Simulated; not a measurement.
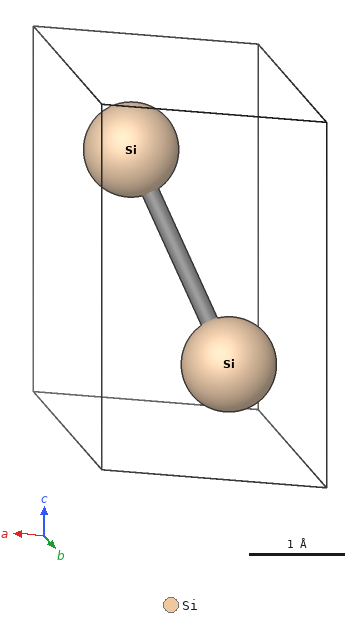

Figure 1. The structure (ball-and-stick view of the cell of the calculation, seen at an oblique angle). An atom can appear more than once, as a periodic image. Near neighbours in the periodic cell (some may lie outside the picture): Si has 12 Si at 2.43 to 2.49 Å.

**Si: single-point calculation**

The run: single-point calculation of Si (2 atoms in the cell). Method and program: DFT, LDA, all-electron LAPW, scalar-relativistic, no spin polarisation.

It belongs to a series of runs on one base structure; here: volume scaled by 0.76, LAPW.

## Input file
```yaml
crystal:
  lattice:
    - [2.4253068649, 0.0, 0.0]
    - [-1.2126534325, 2.100377357, 0.0]
    - [0.0, 0.0, 4.1159012448]
  atoms:
    - { symbol: Si, position: [0.3333333333, 0.6666666667, 0.25] }
    - { symbol: Si, position: [0.6666666667, 0.3333333333, 0.75] }
kpoints:
  mp_grid: { grid: [15, 15, 8] }
scf:
  occupations: { method: fermi_dirac, width: 0.1 }
hamiltonian:
  xc: lda
  pseudopotentials: { kind: all_electron, lapw: { basis_error: 0.001 } }
output:
  forces: true
  stress: true
  eigenvalues: true
  populations: true
```

Launched with:
```bash
dft run input.yaml --threads 1 --pin off --max-ram 2048MiB --backend cpu --events-out ev --progress --plain --runs-dir out
```

## What the program printed
```
Si: projections on atomic orbitals take those of the free atom 1s2 2s2 2p6 3s2 3p2, of charge +0.00 (hamiltonian.pseudopotentials.projection_atoms)
LAPW: plane waves up to 7.247 Å⁻¹, error target 1.0e-3 eV per atom; small_component_spin mean_spin; Si in spheres of 1.213 Å, 12 of its electrons in bands, Dirac shells [] (how accurate: hamiltonian.pseudopotentials.lapw.basis_error, Limitations)
Engine: dft, aarch64-unknown-linux-gnu
Pseudopotentials: kind: all_electron
Pseudopotential: Si, LAPW, valence charge 12, lapw/all_electron/scalar/gaussian/Si, Koelling and Harmon's equation, gaussian nucleus
Functional definition: SPW92
  exchange = slater_x
  correlation = pw_c
Crystal: 2 atoms, lattice volume = 20.967 Å³
Basis set: ecut = 200.09416260563077 eV, 135 PW (Γ), exchange–correlation at level 2
Bands: 16, of which v1, the nominal top of the filled ones, is band 12 counted from 1 (11 counted from 0)
Symmetry: 24 space group operations
Space group: P63/mmc (ITA 194), of the structure as read, at distance tolerance 2.8e-5 Å
k-points: 135 of 1800
Non-local potential: Si, projectors of the file, none
Initial density: superposition of atomic densities (chi_scale 0.1, normalization cell)
Initial wavefunctions: plane waves of lowest kinetic energy (no species holds an atomic orbital)
Functional: x = slater, c = lda
iter 1 solved again at ethr=1.04e-4 eV; its pass at ethr=1.00e-1 eV (dr2=2.50e-2 eV) is discarded
SCF iter   1: F=—  HF=-15728.829145 eV  |F-HF|=—  |Δ(HF+E_count)|=         —  Δρ=1.63e-2  dr2=2.51e-2  ethr=1.04e-4  ⟨swp⟩=3.2  Hψ=16026  notcnv=0
preconditioner: auto → none  [metal: Δε(μ)=0.014 eV  Ē_g=12.514 eV  σ=0.100 eV  W_gap=0.03  n_scr=2 (ndim 8)  ℏωp=22.9 eV  f_vac=0.000  D(μ)=0.66/eV (n_scr^D=2)  sad-step TF]
SCF iter   2: F=—  HF=-15728.773665 eV  |F-HF|=—  |Δ(HF+E_count)|=   5.55e-2  Δρ=9.73e-3  dr2=1.03e-2  ethr=1.04e-4  ⟨swp⟩=2.0  Hψ=5714  notcnv=0  defer=2
iter 3 solved again at ethr=1.00e-6 eV; its pass at ethr=4.29e-5 eV (dr2=2.40e-4 eV) is discarded
SCF iter   3: F=—  HF=-15728.761133 eV  |F-HF|=—  |Δ(HF+E_count)|=   1.25e-2  Δρ=1.48e-3  dr2=2.40e-4  ethr=1.00e-6  ⟨swp⟩=2.0  Hψ=10071  notcnv=0
SCF iter   4: F=—  HF=-15728.761116 eV  |F-HF|=—  |Δ(HF+E_count)|=   1.72e-5  Δρ=2.57e-4  dr2=6.85e-6  ethr=1.00e-6  ⟨swp⟩=2.0  Hψ=5716  notcnv=0
SCF iter   5: F=-15728.761117 eV  HF=-15728.761117 eV  |F-HF|=7.62e-9  |Δ(HF+E_count)|=   5.54e-7  Δρ=9.27e-6  dr2=9.30e-9  ethr=2.85e-8  ⟨swp⟩=2.0  Hψ=5716  notcnv=0
SCF 1 converged in 5 iterations: F = -15728.761117 eV  dr2 = 9.30e-9
```

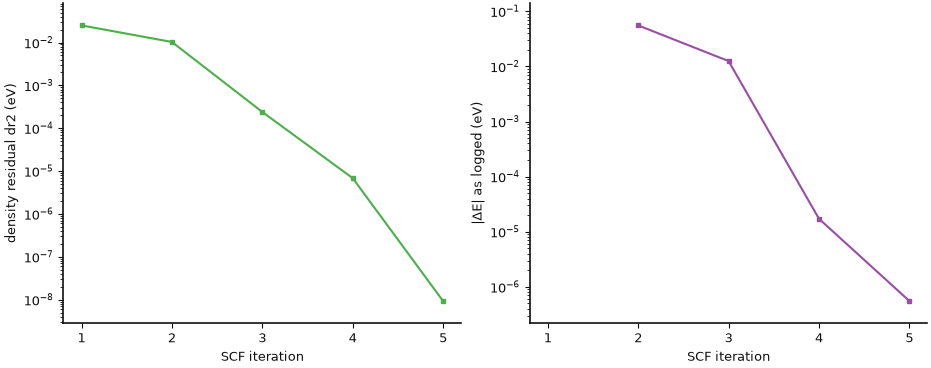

Figure 2. Convergence of the self-consistent field: density residual dr2 and size of the energy change against the SCF iteration. The residual falls at every step.

```
SCF converged after 5 iterations
Free energy (F): -15728.761117 eV
Harris-Foulkes:  -15728.761117 eV  (|F-HF|=7.62e-9)
Internal energy: -15728.739415 eV  (E = F + TS)
E sigma→0 (E₀):  -15728.750266 eV
Entropy (-TS):   -0.021701 eV (-10.851 meV/atom)
Fermi energy:    17.799511 eV
--- Per-component energies (eV) ---
  E_band       = -1247.622879
  E_kinetic    = 15776.564831
  E_xc         = -1088.084276
  E_electrostatic = -30417.219970  (all electrons and nuclei)
  E_smearing   = -0.021701  (= −TS)
  E_closure    = 0.000000  (closes the sum)
  E_atoms      = -15718.460798  (free atoms, spherical and without spin; not in F)
  Σ components = -15728.761117   (vs F -15728.761117, Δ=0.00e0)
  Basis errors (estimates in eV, not in F): energy 3.6e-4 per atom: plane waves 3.5e-4 (1.8e-4 summed), levels above the bands 7.8e-16, relativity 1.5e-9, radial functions 8.2e-6, core shells 1.4e-13; eigenvalues (radial functions only) 2.0e-6; not estimated: angular momenta, meshes, grids; target (lapw.basis_error) 1.0e-3; muffin-tin radii Si 1.213 Å
--- Forces (eV/Å), atoms counted from 1 ---
  atom   1  Si     0.00000000     0.00000000     0.00000000
  atom   2  Si    -0.00000000    -0.00000000    -0.00000000
  max |Σ_I F_I| component: 9.25e-18 eV/Å
--- Stress (GPa, compression-positive) ---
       49.100316      -0.000000      -0.000000
       -0.000000      49.100316      -0.000000
       -0.000000      -0.000000      49.098745
  P = ⅓ Tr σ = 49.0998 GPa (490.998 kbar)
--- Band table (eV; the first three rows and the last of 135) ---
  k-point 0: bands = ["-115.7894", "-115.7840", "-72.6511", "-72.6199", "-72.6169", "-72.6169", "-72.6126", "-72.6126", "0.1953", "8.4948", "8.5853", "29.4196", "29.4196", "29.7668", "29.7773", "29.7773"]
  k-point 1: bands = ["-115.7892", "-115.7842", "-72.6499", "-72.6210", "-72.6168", "-72.6168", "-72.6127", "-72.6127", "0.3289", "6.6181", "10.6951", "27.6275", "29.5162", "29.5162", "29.8834", "29.8834"]
  k-point 2: bands = ["-115.7886", "-115.7848", "-72.6466", "-72.6244", "-72.6163", "-72.6163", "-72.6132", "-72.6132", "0.7289", "4.9370", "13.0747", "24.5371", "29.8030", "29.8030", "30.1920", "30.1920"]
  k-point 134: bands = ["-115.7807", "-115.7807", "-72.6433", "-72.6433", "-72.6372", "-72.6372", "-72.6255", "-72.6255", "11.8064", "11.8064", "12.8434", "12.8434", "14.0310", "14.0310", "27.2905", "27.2905"]
--- Löwdin populations: 2 sites ---
  site symbol       q [e]
     0     Si     13.8673
     1     Si     13.8673
  spilling = 0.009477 (of n_electrons = 28.000000)
```

## File populations.tsv
```
# site	symbol	l	j	q
# orbitals = lowdin
# n_electrons = 28.000000
# spilling = 0.009477
# projection_atom_Si: 1s2 2s2 2p6 3s2 3p2
0	Si	0_1S	-	1.999770
0	Si	0_2S	-	1.984615
0	Si	0_3S	-	1.221639
0	Si	1_2P	-	5.995330
0	Si	1_3P	-	2.665960
1	Si	0_1S	-	1.999770
1	Si	0_2S	-	1.984615
1	Si	0_3S	-	1.221639
1	Si	1_2P	-	5.995330
1	Si	1_3P	-	2.665960
```

## Results in brief

| quantity | value |
| --- | --- |
| outcome | converged |
| space group (tolerance 0.01 Å) | P6₃/mmc (194) |
| electrons in bands (core shells apart) | 24 |
| free energy | −15728.7611 eV |
| Fermi energy | 17.800 eV |
| pressure | 49.10 GPa |
| largest force (length of the vector) | under 0.001 eV/Å |
| hardware | 1 thread of Arm Neoverse V1, 112 GiB of memory available, shared host |
| wall time | 8.7 s |
| peak memory | 0.28 GiB |

## Notes

The cell is under a pressure of 49 GPa at this level, so it is not at its equilibrium volume.
